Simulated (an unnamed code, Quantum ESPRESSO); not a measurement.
# Thickness dependence of 1T-CaF2, part 6 of 7

What does each added layer of 1T-CaF2 bring in screening, and what does it do to the gap?

Quantum ESPRESSO 7.5; plane-wave DFT, LDA, GBRV ultrasoft pseudopotentials; geometry by the unnamed code with PAW datasets.

So far. Step 13 (Potential by pp.x, 2 layers): The slope in the vacuum is 0.100 eV/Å for an applied 0.10 V/Å, as it should be. Step 14 (Bands along a path, 2 layers: no field): Along this path the valence top lies between K and Γ and the conduction bottom at Γ.

### 16. Geometry from the unnamed code, 3 layers

Level of this step: plane-wave DFT, PBE-D3(BJ), unnamed-code PAW (unnamed code).

System of this step: 1T-CaF2, 3 layers, AA stacking. The cell holds 9 atoms: 6 F and 3 Ca. Cell: a = 3.580 Å, b = 3.580 Å, c = 29.114 Å, α = 90.0°, β = 90.0°, γ = 120.0°. It derives from CaF2. Vacuum lies along c.

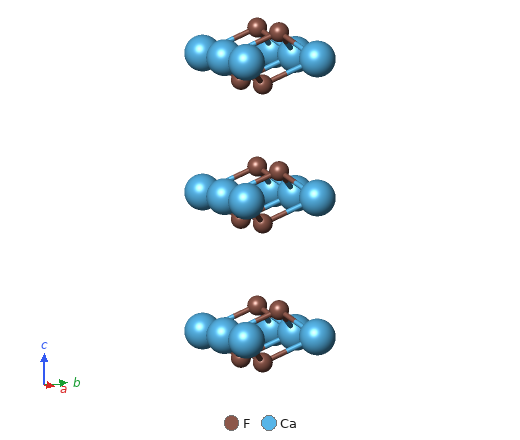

The cell of this step (fluorine brown, calcium blue). 2×1×1 cells are drawn. Some periodic images of atoms are drawn too.

input.yaml

```yaml
crystal:
  lattice:
    - [3.58, 0.0, 0.0]
    - [-1.79, 3.1003709455, 0.0]
    - [0.0, 0.0, 29.1138356885]
  atoms:
    - { symbol: F, position: [0.6666666667, 0.3333333333, 0.2919574078] }
    - { symbol: Ca, position: [0.0, 0.0, 0.3235222152] }
    - { symbol: F, position: [0.3333333333, 0.6666666667, 0.3550870225] }
    - { symbol: F, position: [0.6666666667, 0.3333333333, 0.4684351926] }
    - { symbol: Ca, position: [0.0, 0.0, 0.5] }
    - { symbol: F, position: [0.3333333333, 0.6666666667, 0.5315648074] }
    - { symbol: F, position: [0.6666666667, 0.3333333333, 0.6449129775] }
    - { symbol: Ca, position: [0.0, 0.0, 0.6764777848] }
    - { symbol: F, position: [0.3333333333, 0.6666666667, 0.7080425922] }
kpoints:
  mp_grid: { grid: [12, 12, 1] }
hamiltonian:
  xc: pbe
  dispersion: d3bj
scf:
  occupations: { method: fermi_dirac, width: 0.05 }
  convergence: { dr2_threshold: 1.0e-08 }
efield:
  axis: 3
  dipole_correction: true
  ramp_position: 0.97
  ramp_width: 0.04
relax:
  f_tol: 0.01
  cell: { fix: [c, alpha, beta] }
output:
  write_potential: true
  write_density: true
  volumetric_format: npy
```

Started as:

```console
$ dft run input.yaml --threads 4 --pin off --max-ram 8192MiB --backend cpu --events-out ev --progress --plain --runs-dir out
```

Numbers of over 12 decimals in the logs are rounded to 6 here.

What it wrote:

```text
[...]
Crystal: 9 atoms, lattice volume = 323.144 Å³
Basis set: ecut = 420 eV, 6175 PW (Γ), exchange–correlation on 48×48×400 points (8 copies of the dense FFT grid, shifted against one another)
Bands: 45, of which v1, the nominal top of the filled ones, is band 36 counted from 1 (35 counted from 0)
Symmetry: 6 space group operations
k-points: 19 of 144 (time reversal used)
[...]
SCF iter   1: F=—  HF=-10319.025944 eV  |F-HF|=—  |Δ(HF+E_count)|=         —  Δρ=9.73e-4  dr2=4.99e-3  ethr=1.77e-3  p=0.000 e·Å  D=7.28e-5 V/Å  ΔV_dip=-0.00 eV  dr2_dipole=9.13e-8  V_vac-E_F(+/−)=5.12/5.12 eV  ⟨swp⟩=15.4  Hψ=5597  notcnv=0  defer=6
[...]
SCF iter   8: F=-10319.026684 eV  HF=-10319.026684 eV  |F-HF|=2.18e-9  |Δ(HF+E_count)|=   3.64e-9  Δρ=1.18e-6  dr2=3.02e-9  ethr=1.39e-11  p=0.000 e·Å  D=8.19e-7 V/Å  ΔV_dip=-0.00 eV  dr2_dipole=9.69e-13  V_vac-E_F(+/−)=5.20/5.20 eV  ⟨swp⟩=8.4  Hψ=5231  notcnv=0
SCF 1 converged in 8 iterations: F = -10319.026684 eV  dr2 = 3.02e-9
[...]
relax step   1: F+E_penalty+E_count = -10319.02668358 eV  Δ(F+E_penalty+E_count) = +0.000e0 eV  max|allowed force component| = 3.292e-1 eV/Å  Δτ_max = 0.0000 Å  P = +0.835 GPa  Ω = 323.144 Å³  fix = [c, alpha, beta]  reactions: c +0.526 GPa  (8 SCF iters, accepted)
Crystal: 9 atoms, lattice volume = 321.351 Å³
[...]
SCF iter   8: F=-10319.093593 eV  HF=-10319.093593 eV  |F-HF|=1.17e-8  |Δ(HF+E_count)|=   3.23e-7  Δρ=2.29e-6  dr2=6.90e-9  ethr=1.39e-11  p=0.000 e·Å  D=1.08e-6 V/Å  ΔV_dip=-0.00 eV  dr2_dipole=8.47e-14  V_vac-E_F(+/−)=5.39/5.39 eV  ⟨swp⟩=7.0  Hψ=5878  notcnv=0
SCF 2 converged in 8 iterations: F = -10319.093593 eV  dr2 = 6.90e-9
relax step   2: F+E_penalty+E_count = -10319.09359286 eV  Δ(F+E_penalty+E_count) = -6.691e-2 eV  max|allowed force component| = 6.356e-2 eV/Å  Δτ_max = 0.1911 Å  P = -0.027 GPa  Ω = 321.351 Å³  energy of the carried Pulay correction = +2.433e-3 eV  fix = [c, alpha, beta]  reactions: c -0.460 GPa  (8 SCF iters, accepted)
Crystal: 9 atoms, lattice volume = 323.498 Å³
[...]
SCF iter   9: F=-10319.118233 eV  HF=-10319.118233 eV  |F-HF|=1.36e-10  |Δ(HF+E_count)|=   1.79e-8  Δρ=6.52e-7  dr2=7.99e-10  ethr=1.39e-11  p=0.000 e·Å  D=1.18e-6 V/Å  ΔV_dip=-0.00 eV  dr2_dipole=3.28e-15  V_vac-E_F(+/−)=5.36/5.36 eV  ⟨swp⟩=8.0  Hψ=5143  notcnv=0
SCF 3 converged in 9 iterations: F = -10319.118233 eV  dr2 = 7.99e-10
relax step   3: F+E_penalty+E_count = -10319.11823338 eV  Δ(F+E_penalty+E_count) = -2.464e-2 eV  max|allowed force component| = 5.963e-2 eV/Å  Δτ_max = 0.1949 Å  P = -0.176 GPa  Ω = 323.498 Å³  energy of the carried Pulay correction = -4.783e-4 eV  fix = [c, alpha, beta]  reactions: c -0.429 GPa  (9 SCF iters, accepted)
[...]
relax step   4: F+E_penalty+E_count = -10319.14004612 eV  Δ(F+E_penalty+E_count) = -2.181e-2 eV  max|allowed force component| = 2.726e-2 eV/Å  Δτ_max = 0.1949 Å  P = -0.136 GPa  Ω = 324.269 Å³  energy of the carried Pulay correction = -1.519e-3 eV  fix = [c, alpha, beta]  reactions: c -0.284 GPa  (9 SCF iters, accepted)
[...]
relax step   5: F+E_penalty+E_count = -10319.15521261 eV  Δ(F+E_penalty+E_count) = -1.517e-2 eV  max|allowed force component| = 1.557e-2 eV/Å  Δτ_max = 0.1926 Å  P = -0.061 GPa  Ω = 324.147 Å³  energy of the carried Pulay correction = -1.354e-3 eV  fix = [c, alpha, beta]  reactions: c -0.145 GPa  (9 SCF iters, accepted)
[...]
relax step   6: F+E_penalty+E_count = -10319.15664225 eV  Δ(F+E_penalty+E_count) = -1.430e-3 eV  max|allowed force component| = 8.619e-3 eV/Å  Δτ_max = 0.1593 Å  P = +0.035 GPa  Ω = 324.233 Å³  energy of the carried Pulay correction = -1.471e-3 eV  fix = [c, alpha, beta]  reactions: c +0.042 GPa  (8 SCF iters, accepted)
[...]
relax step   7: F+E_penalty+E_count = -10319.15744542 eV  Δ(F+E_penalty+E_count) = -8.032e-4 eV  max|allowed force component| = 3.541e-3 eV/Å  Δτ_max = 0.0652 Å  P = +0.003 GPa  Ω = 324.331 Å³  energy of the carried Pulay correction = -1.604e-3 eV  fix = [c, alpha, beta]  reactions: c -0.020 GPa  (8 SCF iters, accepted)
[...]
SCF iter   6: F=-10319.158976 eV  HF=-10319.158976 eV  |F-HF|=1.82e-12  |Δ(HF+E_count)|=   3.39e-8  Δρ=9.06e-8  dr2=1.85e-11  ethr=1.00e-12  p=0.000 e·Å  D=9.68e-7 V/Å  ΔV_dip=-0.00 eV  dr2_dipole=1.26e-16  V_vac-E_F(+/−)=5.24/5.24 eV  ⟨swp⟩=5.8  Hψ=4312  notcnv=0
the search or the solves at the SCF's close seem to have found levels that the self-consistency loop had missed (the run counts 1). By its estimate they hold under 1e-12 electrons; where the run keeps them, the occupations were computed again with them
SCF 8 converged in 6 iterations: F = -10319.158976 eV  dr2 = 1.85e-11
relax step   8: F+E_penalty+E_count = -10319.15897589 eV  Δ(F+E_penalty+E_count) = -1.530e-3 eV  max|allowed force component| = 3.542e-3 eV/Å  Δτ_max = 0.0000 Å  P = +0.017 GPa  Ω = 324.331 Å³  fix = [c, alpha, beta]  reactions: c -0.005 GPa  stress off target by 2.76e-2 GPa on what of the cell is left free  SCF on the basis re-selected at this cell (its energy is not comparable with the rows above)  (6 SCF iters)
[...]
SCF converged after 6 iterations
[...]
Free energy (F): -10319.158976 eV
[...]
Internal energy: -10319.158976 eV  (E = F + TS)
E sigma→0 (E₀):  -10319.158976 eV
Fermi energy:    -0.734472 eV
Dipole field:    D = 0.000001 V/Å  (p = 0.000002 e·Å, saw-weighted, corrected)
Work function:   Φ+ = 5.2421 eV   Φ− = 5.2421 eV
[...]
--- Forces (eV/Å), atoms counted from 1 ---
  atom   1  F      0.00000000    -0.00000000    -0.00169155
  atom   2  Ca    -0.00000000     0.00000000     0.00093919
  atom   3  F     -0.00000000     0.00000000     0.00316969
  atom   4  F      0.00000000    -0.00000000    -0.00354234
  atom   5  Ca    -0.00000000     0.00000000     0.00000043
  atom   6  F      0.00000000     0.00000000     0.00354116
  atom   7  F      0.00000000    -0.00000000    -0.00316959
  atom   8  Ca     0.00000000    -0.00000000    -0.00093852
  atom   9  F     -0.00000000     0.00000000     0.00169163
  max |Σ_I F_I| component: 1.07e-7 eV/Å
--- Stress (GPa, compression-positive) ---
        0.027560       0.000000       0.000000
        0.000000       0.027560      -0.000000
        0.000000      -0.000000      -0.005444
  P = ⅓ Tr σ = 0.0166 GPa (0.166 kbar)
--- Band table (eV; the first three rows and the last of 19) ---
  k-point 0: bands = [... 32 lower, -4.5023, -4.4961, -4.4961, -4.2439, 2.5748, 2.9702, 3.5924, 4.2927, ... 5 higher]
  k-point 1: bands = [... 32 lower, -4.5514, -4.5133, -4.4216, -4.2342, 2.7237, 3.0996, 3.6867, 4.3394, ... 5 higher]
  k-point 2: bands = [... 32 lower, -4.5631, -4.5322, -4.3517, -4.2366, 3.1121, 3.4485, 3.9447, 4.4217, ... 5 higher]
  k-point 18: bands = [... 32 lower, -4.6109, -4.5584, -4.5109, -4.5109, 4.1154, 4.6119, 4.9187, 4.9187, ... 5 higher]
--- Relaxed structure (7 steps of the walk, 7 accepted, 1 SCFs on fresh bases) ---
[...]
cell:  # Å, volume = 324.3315 Å³
    - [3.586572, 0, 0]
    - [-1.793286, 3.106062, 0]
    - [0, 0, 29.1138356885]
  atoms:
    - { symbol: F, position: [0.666667, 0.333333, 0.317452] }
    - { symbol: Ca, position: [0, 0, 0.350599] }
    - { symbol: F, position: [0.333333, 0.666667, 0.383657] }
    - { symbol: F, position: [0.666667, 0.333333, 0.466957] }
    - { symbol: Ca, position: [0, 0, 0.500000] }
    - { symbol: F, position: [0.333333, 0.666667, 0.533043] }
    - { symbol: F, position: [0.666667, 0.333333, 0.616343] }
    - { symbol: Ca, position: [0, 0, 0.649401] }
    - { symbol: F, position: [0.333333, 0.666667, 0.682548] }
```

It took 52 s on 4 threads of Arm Neoverse V1, shared host; peak memory 0.74 GiB; 3.4 min of CPU time.

Relaxation path:

```csv
step,energy less that of the first step (eV),largest force component (eV/Å),pressure (GPa),volume (Å³)
1,0.0000,0.3292,0.84,323.14
2,-0.0669,0.0636,-0.03,321.35
3,-0.0915,0.0596,-0.18,323.50
4,-0.1134,0.0273,-0.14,324.27
5,-0.1285,0.0156,-0.06,324.15
6,-0.1300,0.0086,0.04,324.23
7,-0.1308,0.0035,0.00,324.33
8*,-0.1323,0.0035,0.02,324.33
```

Relaxation steps marked * repeat the geometry before them on a plane-wave basis chosen anew for their cell, so energy and pressure can jump there.

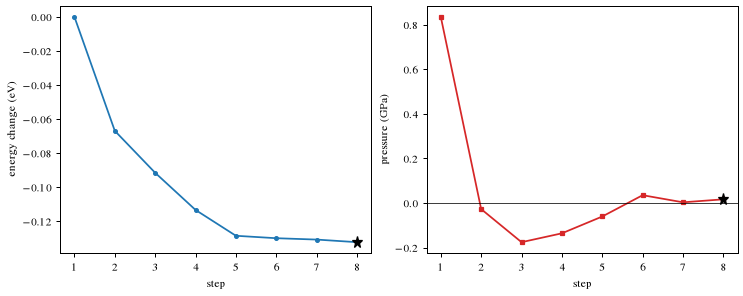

Energy and pressure along the relaxation. Stars mark steps on a basis chosen anew.

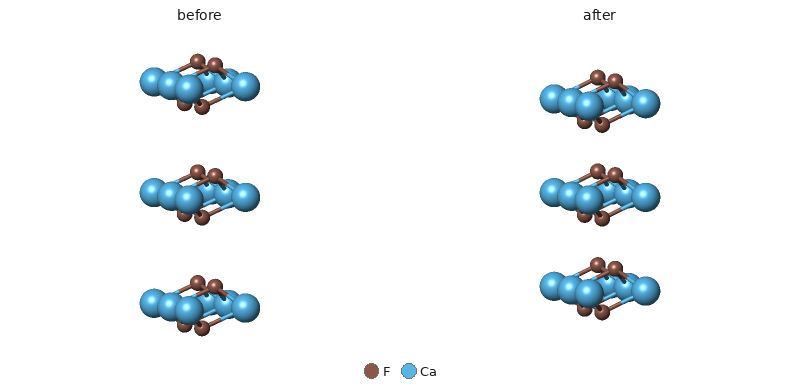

The structure before and after the relaxation, drawn at the same scale.

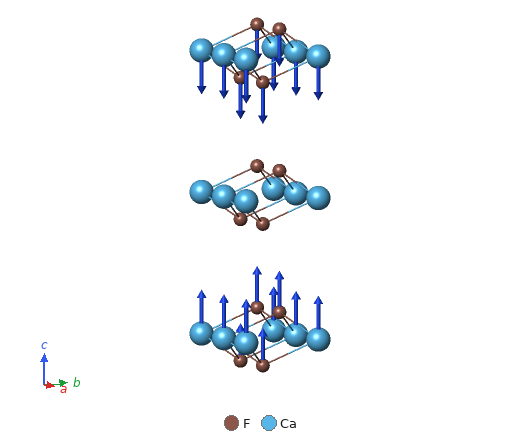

Displacements in the relaxation, exaggerated, measured against the changing cell; the longest in the cell stands for 0.83 Å. 2×1×1 cells are drawn. Some periodic images of atoms are drawn too.

| cell as run | before | after | change |
| --- | --- | --- | --- |
| a (Å) | 3.580 | 3.587 | +0.2 % |
| b (Å) | 3.580 | 3.587 | +0.2 % |

The atoms that moved most (Å, along periodic axes as changes of fractional coordinates times the final cell, across vacuum about the mean position):

```
atom     dx     dy      dz  length
  F7  0.000  0.000  -0.832   0.832
  F3  0.000  0.000   0.832   0.832
 Ca8  0.000  0.000  -0.788   0.788
 Ca2  0.000  0.000   0.788   0.788
  F9  0.000  0.000  -0.742   0.742
  F1  0.000  0.000   0.742   0.742
  F6  0.000  0.000   0.043   0.043
  F4  0.000  0.000  -0.043   0.043
```

This step gave:

```
free energy                                                      : -10319.1590 eV
Fermi energy                                                     : -0.7345 eV
gap by band count                                                : 6.807 eV
dipole along the normal                                          : 1.71e-6 e·Å
vacuum level at the upper face over a Fermi level inside the gap : 5.242 eV
vacuum level at the lower face over a Fermi level inside the gap : 5.242 eV
```

### 17. SCF with pw.x, 3 layers: no field

Level of this step: plane-wave DFT, LDA, GBRV ultrasoft pseudopotentials (Quantum ESPRESSO 7.5).

n3.f0.in

```
&control
  prefix = 'n3.f0'
  outdir = './out'
  pseudo_dir = './pseudo'
  calculation = 'scf'
  tprnfor = .true.
  tefield = .true.
  dipfield = .true.
/
&system
  ibrav = 0
  nat = 9
  ntyp = 2
  ecutwfc = 40
  ecutrho = 200
  occupations = 'smearing'
  smearing = 'fd'
  degauss = 0.004
  edir = 3
  emaxpos = 0.97
  eopreg = 0.04
  eamp = 0.0
  nbnd = 40
/
&electrons
  conv_thr = 1e-09
  mixing_beta = 0.4
  electron_maxstep = 120
  mixing_mode = 'plain'
/
ATOMIC_SPECIES
  F   18.9984  f_lda_v1.4.uspp.F.UPF
  Ca  40.0780  ca_lda_v1.uspp.F.UPF
CELL_PARAMETERS angstrom
  3.58657183642591 -0.00000000000000 0.00000000000000
  -1.79328591821295 3.10606232284264 -0.00000000000000
  0.00000000000000 -0.00000000000000 29.11383568850000
ATOMIC_POSITIONS crystal
  F   0.666666666667 0.333333333333 0.317451502144
  Ca  0.000000000000 0.000000000000 0.350598931908
  F   0.333333333333 0.666666666667 0.383657267175
  F   0.666666666667 0.333333333333 0.466956710915
  Ca  0.000000000000 -0.000000000000 0.500000029178
  F   0.333333333333 0.666666666667 0.533043361558
  F   0.666666666667 0.333333333333 0.616342702860
  Ca  0.000000000000 -0.000000000000 0.649401027380
  F   0.333333333333 0.666666666667 0.682548466882
K_POINTS automatic
  12 12 1 0 0 0
```

Started as:

```console
$ OMP_NUM_THREADS=1 mpirun -n 4 pw.x -nk 4 -in n3.f0.in > n3.f0.out
```

What it wrote:

```text
[banner, memory and clock lines left out]
Program PWSCF v.7.5 starts
[...]
number of electrons       =        72.00
     number of Kohn-Sham states=           40
     kinetic-energy cutoff     =      40.0000  Ry
     charge density cutoff     =     200.0000  Ry
[...]
number of k points=    74  Fermi-Dirac smearing, width (Ry)=  0.0040
[...]
Dense  grid:   104635 G-vectors     FFT dimensions: (  32,  32, 250)
[...]
negative rho (up, down):  3.972E-04 0.000E+00
[...]
Starting wfcs are   54 randomized atomic wfcs
[...]
negative rho (up, down):  4.521E-05 0.000E+00
[...]
estimated scf accuracy    <       1.15477211 Ry
[...]
negative rho (up, down):  1.334E-05 0.000E+00
[...]
estimated scf accuracy    <       0.09264052 Ry
[...]
negative rho (up, down):  1.695E-04 0.000E+00
[...]
estimated scf accuracy    <       0.02536506 Ry
[...]
negative rho (up, down):  2.213E-04 0.000E+00
[...]
estimated scf accuracy    <       0.00827242 Ry
[...]
negative rho (up, down):  2.749E-04 0.000E+00
[...]
estimated scf accuracy    <       0.00048207 Ry
[...]
negative rho (up, down):  3.031E-04 0.000E+00
[...]
estimated scf accuracy    <       0.00045314 Ry
[...]
negative rho (up, down):  3.200E-04 0.000E+00
[...]
estimated scf accuracy    <       0.00000820 Ry
[...]
negative rho (up, down):  3.297E-04 0.000E+00
[...]
estimated scf accuracy    <       0.00000028 Ry
[...]
negative rho (up, down):  3.355E-04 0.000E+00
[...]
estimated scf accuracy    <       0.00000061 Ry
[...]
negative rho (up, down):  3.389E-04 0.000E+00
[...]
estimated scf accuracy    <       0.00000002 Ry
[...]
negative rho (up, down):  3.410E-04 0.000E+00
[...]
estimated scf accuracy    <          3.9E-09 Ry
[...]
negative rho (up, down):  3.422E-04 0.000E+00
[...]
Total length         52.8165 bohr
[...]
estimated scf accuracy    <          1.4E-09 Ry
[...]
negative rho (up, down):  3.441E-04 0.000E+00
[...]
Computed dipole along edir(3) :
        Dipole                0.0000 Ry au,          0.0000 Debye
        Dipole field          0.0000 Ry au,
        Potential amp.       -0.0000 Ry
        Total length         52.8165 bohr
[...]
the Fermi energy is    -0.7750 ev
!    total energy              =    -517.62683625 Ry
     estimated scf accuracy    <          2.0E-11 Ry
     smearing contrib. (-TS)   =       0.00000000 Ry
     internal energy E=F+TS    =    -517.62683625 Ry
[...]
one-electron contribution =   -5080.63170229 Ry
     hartree contribution      =    2556.44823308 Ry
     xc contribution           =     -90.51398244 Ry
     ewald contribution        =    2097.07061540 Ry
     electric field correction =       0.00000000 Ry
     convergence has been achieved in  13 iterations
     negative rho (up, down):  3.441E-04 0.000E+00
[...]
Total force =     0.040079     Total SCF correction =     0.000002
[...]
```

This step gave:

- free energy: -7042.6719 eV
- Fermi energy: -0.775 eV
- dipole along the normal: 0 e·Å
- valence top, on the run's zero: -4.600 eV
- conduction bottom, on the run's zero: 1.927 eV
- gap by band count: 6.528 eV

### 18. Electrostatic potential, 3 layers

n3.f0.pot.in

```
&inputpp
  prefix = 'n3.f0'
  outdir = './out'
  filplot = 'n3.f0.pot.dat'
  plot_num = 11
/
```

Started as:

```console
$ OMP_NUM_THREADS=1 mpirun -n 4 pp.x -in n3.f0.pot.in > n3.f0.pot.out
```

Read from the output:

| Item | Value |
| --- | --- |
| slope of the potential above | 1.39e-5 eV/Å |
| upper vacuum line continued to the top atoms, over the valence top | 9.106 eV |
| slope of the potential below | -6.80e-6 eV/Å |
| lower vacuum line continued to the bottom atoms, over the valence top | 9.106 eV |
| vacuum level at the upper face over the valence top of the mesh | 9.106 eV |
| vacuum level at the lower face over the valence top of the mesh | 9.106 eV |

### 19. Self-consistent run, 3 layers: field 0.1 V/Å

n3.f1.in is the input of step 17 with these lines changed:

```diff
@@ -1,3 +1,3 @@
 &control
-  prefix = 'n3.f0'
+  prefix = 'n3.f1'
   outdir = './out'
@@ -21,3 +21,3 @@
   eopreg = 0.04
-  eamp = 0.0
+  eamp = 0.00194469
   nbnd = 40
@@ -29,2 +29,3 @@
   mixing_mode = 'plain'
+  startingpot = 'file'
 /
```

Started as:

```console
$ cp -r out/n3.f0.save out/n3.f1.save
$ OMP_NUM_THREADS=1 mpirun -n 4 pw.x -nk 4 -in n3.f1.in > n3.f1.out
```

What it wrote:

```text
[banner, memory and clock lines left out]
Program PWSCF v.7.5 starts
[...]
number of electrons       =        72.00
     number of Kohn-Sham states=           40
     kinetic-energy cutoff     =      40.0000  Ry
     charge density cutoff     =     200.0000  Ry
[...]
number of k points=    74  Fermi-Dirac smearing, width (Ry)=  0.0040
[...]
Dense  grid:   104635 G-vectors     FFT dimensions: (  32,  32, 250)
[...]
The initial density is read from file :
[...]
negative rho (up, down):  3.441E-04 0.000E+00
[...]
Starting wfcs are   54 randomized atomic wfcs
[...]
negative rho (up, down):  3.440E-04 0.000E+00
[...]
estimated scf accuracy    <       0.00049011 Ry
[...]
negative rho (up, down):  3.440E-04 0.000E+00
[...]
estimated scf accuracy    <       0.00002576 Ry
[...]
negative rho (up, down):  3.440E-04 0.000E+00
[...]
estimated scf accuracy    <       0.00000148 Ry
[...]
negative rho (up, down):  3.440E-04 0.000E+00
[...]
estimated scf accuracy    <       0.00000020 Ry
[...]
negative rho (up, down):  3.440E-04 0.000E+00
[...]
estimated scf accuracy    <       0.00000001 Ry
[...]
negative rho (up, down):  3.440E-04 0.000E+00
[...]
estimated scf accuracy    <          2.8E-09 Ry
[...]
negative rho (up, down):  3.440E-04 0.000E+00
[...]
estimated scf accuracy    <          1.3E-09 Ry
[...]
negative rho (up, down):  3.440E-04 0.000E+00
[...]
Computed dipole along edir(3) :
        Dipole                0.0730 Ry au,          0.1855 Debye
        Dipole field          0.0004 Ry au,
        E field amplitude [Ha a.u.]:  1.9447E-03
        Potential amp.        0.1612 Ry
        Total length         52.8165 bohr
[...]
the Fermi energy is    -0.9084 ev
!    total energy              =    -517.62697818 Ry
     estimated scf accuracy    <          8.6E-11 Ry
     smearing contrib. (-TS)   =       0.00000000 Ry
     internal energy E=F+TS    =    -517.62697818 Ry
[...]
one-electron contribution =   -5080.63069920 Ry
     hartree contribution      =    2556.44727460 Ry
     xc contribution           =     -90.51391571 Ry
     ewald contribution        =    2097.07061540 Ry
     electric field correction =      -0.00025326 Ry
     convergence has been achieved in   8 iterations
     negative rho (up, down):  3.440E-04 0.000E+00
[...]
Total force =     0.040792     Total SCF correction =     0.000015
[...]
```

This step gave:

- free energy: -7042.6738 eV
- Fermi energy: -0.9084 eV
- dipole along the normal: 0.03862 e·Å
- valence top, on the run's zero: -4.458 eV
- conduction bottom, on the run's zero: 1.894 eV
- gap by band count: 6.352 eV

### 20. Potential by pp.x, 3 layers

n3.f1.pot.in

```
&inputpp
  prefix = 'n3.f1'
  outdir = './out'
  filplot = 'n3.f1.pot.dat'
  plot_num = 11
/
```

Started as:

```console
$ OMP_NUM_THREADS=1 mpirun -n 4 pp.x -in n3.f1.pot.in > n3.f1.pot.out
```

Numbers from this step:

- slope of the potential above: 0.1000 eV/Å
- upper vacuum line continued to the top atoms, over the valence top: 9.204 eV
- slope of the potential below: 0.09999 eV/Å
- lower vacuum line continued to the bottom atoms, over the valence top: 8.768 eV

The slope in the vacuum is 0.100 eV/Å for an applied 0.10 V/Å, as it should be.

[end of part 6 of 7]

[Logs are printed without paths, hosts, clocks, repeated set-up lines and the standing remarks that a program may print on its own settings, such as how far it seeks lower states.]

[Hosts, paths, dates, database ids (printed as entryN), source tags and the programs' standing remarks are cut or masked in the printed files.]

[Maps of the electrostatic potential energy from the unnamed code leave out the sawtooth potential of an applied field or a dipole correction, so their vacuum need not be flat; planar profiles and work functions include it.]
